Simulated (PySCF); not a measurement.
C₅H₈Si: geometry relaxation

C₅H₈Si, SMILES C#CC[SiH]1CC1, computed with PBE0-D3(BJ)/def2-SVP geometry optimisation, gas phase (PySCF 2.14.0).

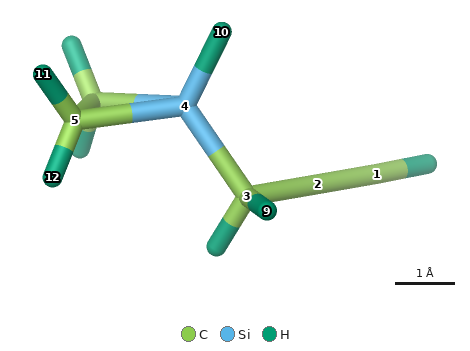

Fig. 1: The input geometry (stick view, seen at a tilt; atoms are numbered from 1 in the order of the input).

**Input**
```
{"job": {"xc": "PBE0", "basis": "def2-SVP", "d3": "d3bj", "grid": 1, "shake": 0.01, "kind": "geom"}, "charge": 0, "multiplicity": 1}
C      3.244280     0.904740     0.313550
C      2.299810     0.158820     0.275860
C      1.169600    -0.752480     0.252000
Si    -0.348190     0.051280     0.981090
C     -2.043560    -0.670420     0.440380
C     -1.703900     0.699120    -0.195150
H      4.044950     1.591910     0.325160
H      1.018280    -1.062330    -0.772510
H      1.456790    -1.633170     0.856540
H     -0.244490     0.642710     2.313740
H     -2.884870    -0.658880     1.144430
H     -2.093670    -1.503250    -0.220040
H     -1.575660     0.693710    -1.272830
H     -2.346560     1.523160     0.110060
```

The first line tells a small driver script what to run in PySCF; the rest is the geometry in Å.

Run as:
```bash
OMP_NUM_THREADS=1 python <driver script> task.json out
```

**Output**
```
step   0  E = -484.14199768  max force = 0.040342
step   1  E = -484.14747400  max force = 0.007610
step   2  E = -484.14783197  max force = 0.001227
step   3  E = -484.14786459  max force = 0.000808
step   4  E = -484.14787581  max force = 0.000522
step   5  E = -484.14787746  max force = 0.000232
optimisation converged
```

**Trajectory as extended XYZ (Å, eV, eV/Å), 6 frames, from step=0 to step=5**
```
14
Properties=species:S:1:pos:R:3:forces:R:3 step=0 energy=-13174.17479
C     3.2443    0.9047    0.3135   -0.0445   0.1244  -0.0205
C     2.2998    0.1588    0.2759   -0.4014  -0.3942  -0.0032
C     1.1696   -0.7525    0.2520    0.9632   0.2471   0.7662
Si   -0.3482    0.0513    0.9811   -2.0745  -0.2441  -1.2295
C    -2.0436   -0.6704    0.4404    0.6374   1.4910   1.0424
C    -1.7039    0.6991   -0.1951    0.3719  -0.6464   0.6851
H     4.0450    1.5919    0.3252    0.6387   0.4772   0.0362
H     1.0183   -1.0623   -0.7725   -0.4351  -0.3623  -0.6004
H     1.4568   -1.6332    0.8565   -0.2357  -0.0911  -0.1460
H    -0.2445    0.6427    2.3137    0.1566   0.1311   0.3405
H    -2.8849   -0.6589    1.1444    0.0884  -0.0504   0.0659
H    -2.0937   -1.5032   -0.2200    0.0788  -0.9768  -0.7398
H    -1.5757    0.6937   -1.2728    0.2829   0.0219  -0.3792
H    -2.3466    1.5232    0.1101   -0.0268   0.2727   0.1823
14
Properties=species:S:1:pos:R:3:forces:R:3 step=1 energy=-13174.32381
C     3.2096    0.8188    0.4143    0.1641   0.1524   0.0297
C     2.2874    0.0358    0.3844   -0.1497  -0.0579  -0.0540
C     1.1425   -0.8543    0.3326    0.0578   0.0168  -0.1318
Si   -0.4213   -0.0208    0.9870   -0.3913   0.1072  -0.2977
C    -2.0964   -0.5381    0.3261    0.3027  -0.1627  -0.0526
C    -1.5691    0.7993   -0.2350   -0.0367  -0.0450   0.1442
H     4.0290    1.5142    0.4350   -0.0206  -0.0415   0.0153
H     0.9528   -1.1567   -0.7144   -0.0445  -0.0294   0.1131
H     1.3435   -1.7714    0.9067   -0.0043  -0.0997   0.0288
H    -0.2991    0.5190    2.3620   -0.0134   0.0101   0.0167
H    -2.9768   -0.4854    0.9739   -0.0228  -0.0067   0.0566
H    -2.1553   -1.3818   -0.3797    0.0124   0.1393   0.1048
H    -1.3244    0.8173   -1.3027    0.0971  -0.0175  -0.0066
H    -2.1336    1.6910    0.0599    0.0492   0.0346   0.0336
14
Properties=species:S:1:pos:R:3:forces:R:3 step=2 energy=-13174.33355
C     3.2073    0.8167    0.4080   -0.0175  -0.0068   0.0262
C     2.2788    0.0387    0.3720   -0.0044  -0.0033  -0.0558
C     1.1314   -0.8498    0.3273    0.0631   0.0235   0.0236
Si   -0.4278   -0.0055    0.9827   -0.0466   0.0307  -0.0423
C    -2.0802   -0.5458    0.3248    0.0382  -0.0589   0.0473
C    -1.5733    0.8031   -0.2296   -0.0332   0.0222  -0.0251
H     4.0334    1.5021    0.4385    0.0074  -0.0035   0.0051
H     0.9277   -1.1635   -0.7109   -0.0228  -0.0157   0.0152
H     1.3282   -1.7676    0.9076   -0.0058   0.0001  -0.0024
H    -0.3118    0.5364    2.3585    0.0001  -0.0150   0.0084
H    -2.9611   -0.5106    0.9759    0.0028   0.0008  -0.0047
H    -2.1229   -1.3853   -0.3799   -0.0112   0.0304  -0.0054
H    -1.3021    0.8240   -1.2917    0.0110   0.0024   0.0087
H    -2.1388    1.6941    0.0669    0.0189  -0.0070   0.0013
14
Properties=species:S:1:pos:R:3:forces:R:3 step=3 energy=-13174.33443
C     3.2125    0.8149    0.4077   -0.0092  -0.0054   0.0239
C     2.2813    0.0405    0.3652    0.0009  -0.0046  -0.0415
C     1.1327   -0.8457    0.3249    0.0184   0.0190   0.0233
Si   -0.4281    0.0003    0.9771    0.0130   0.0180   0.0061
C    -2.0777   -0.5492    0.3266    0.0022  -0.0224   0.0321
C    -1.5811    0.8039   -0.2296   -0.0053   0.0063  -0.0277
H     4.0427    1.4949    0.4459    0.0032  -0.0008  -0.0024
H     0.9237   -1.1676   -0.7094   -0.0052  -0.0081  -0.0054
H     1.3276   -1.7607    0.9102   -0.0043   0.0053   0.0024
H    -0.3112    0.5403    2.3538   -0.0028  -0.0130   0.0071
H    -2.9567   -0.5191    0.9802   -0.0001   0.0020  -0.0031
H    -2.1203   -1.3853   -0.3808   -0.0099   0.0018  -0.0187
H    -1.3093    0.8268   -1.2914   -0.0049   0.0003   0.0016
H    -2.1470    1.6930    0.0699    0.0040   0.0015   0.0024
14
Properties=species:S:1:pos:R:3:forces:R:3 step=4 energy=-13174.33474
C     3.2185    0.8130    0.4068   -0.0009  -0.0029   0.0166
C     2.2843    0.0427    0.3582    0.0057  -0.0003  -0.0182
C     1.1339   -0.8404    0.3227   -0.0117   0.0048   0.0091
Si   -0.4276    0.0055    0.9741    0.0268   0.0054   0.0028
C    -2.0758   -0.5526    0.3286   -0.0089   0.0013   0.0072
C    -1.5877    0.8038   -0.2298    0.0035  -0.0023  -0.0040
H     4.0527    1.4879    0.4503    0.0000   0.0013  -0.0072
H     0.9213   -1.1695   -0.7087    0.0032  -0.0001  -0.0050
H     1.3272   -1.7526    0.9131    0.0012   0.0035   0.0037
H    -0.3112    0.5416    2.3526   -0.0050  -0.0078   0.0014
H    -2.9528   -0.5264    0.9848   -0.0030   0.0027  -0.0025
H    -2.1197   -1.3854   -0.3826   -0.0031  -0.0063  -0.0065
H    -1.3197    0.8281   -1.2925   -0.0031  -0.0020   0.0004
H    -2.1544    1.6912    0.0725   -0.0047   0.0026   0.0021
14
Properties=species:S:1:pos:R:3:forces:R:3 step=5 energy=-13174.33478
C     3.2213    0.8129    0.4057    0.0007  -0.0021   0.0093
C     2.2861    0.0439    0.3555    0.0026   0.0027  -0.0065
C     1.1350   -0.8383    0.3222   -0.0119  -0.0016  -0.0010
Si   -0.4270    0.0065    0.9730    0.0102   0.0025   0.0020
C    -2.0760   -0.5537    0.3297   -0.0033   0.0025  -0.0042
C    -1.5903    0.8035   -0.2291    0.0038  -0.0008   0.0040
H     4.0566    1.4865    0.4487   -0.0004   0.0013  -0.0059
H     0.9223   -1.1700   -0.7086    0.0032   0.0002  -0.0015
H     1.3283   -1.7491    0.9147    0.0015   0.0018   0.0019
H    -0.3114    0.5399    2.3525   -0.0038  -0.0035   0.0017
H    -2.9530   -0.5281    0.9861    0.0012   0.0010   0.0013
H    -2.1210   -1.3856   -0.3828   -0.0002  -0.0031   0.0002
H    -1.3241    0.8284   -1.2921   -0.0024  -0.0010  -0.0009
H    -2.1578    1.6901    0.0746   -0.0011  -0.0001  -0.0003
```

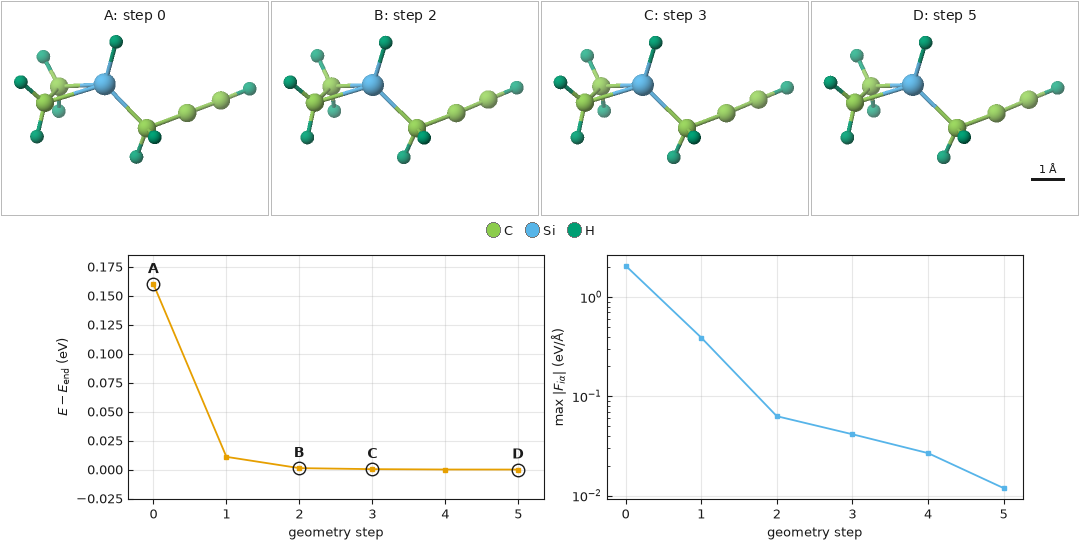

Fig. 2: Frames of the relaxation (ball-and-stick view, seen at a tilt) above the curves, on which the letters mark them (steps are counted from 0).

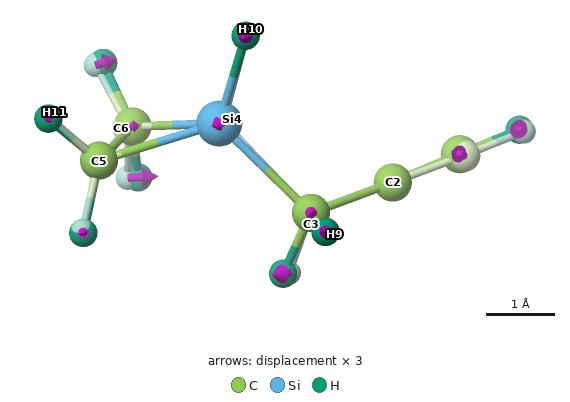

Fig. 3: Start (faint) and end (solid) with the displacements as pink arrows, magnified 3 times (ball-and-stick view, seen at a tilt). The two geometries are laid on each other by the best rigid fit. The energy falls by 0.160 eV in 5 geometry steps. The largest force component goes from 2.1 to 0.012 eV/Å. The largest move after the best rigid fit is that of H13, 0.15 Å. By element the largest moves are H 0.15 Å, C 0.11 Å, Si 0.07 Å. Distances before and after: Si4–C5 1.920 → 1.857 Å, Si4–C6 1.908 → 1.853 Å, C5–H12 1.064 → 1.096 Å, C3–Si4 1.866 → 1.891 Å. Among the angles that change: Si4–C3–H8 112.3° → 107.2°, C2–C3–H9 106.8° → 110.5°, C3–Si4–H10 118.2° → 114.6°. (Atoms are counted from 1 in the order of the input.)

**Results in brief**

| quantity | value |
| --- | --- |
| outcome | converged |
| total energy | −484.147877 hartree |
| dipole moment | 0.61 D |
| point group | C1 |
| hardware | 1 CPU thread, shared host |
| wall time | 39 s |
| peak memory | 0.53 GiB |

Hardware used: one thread of Arm Neoverse V1. The machine was shared with other jobs.
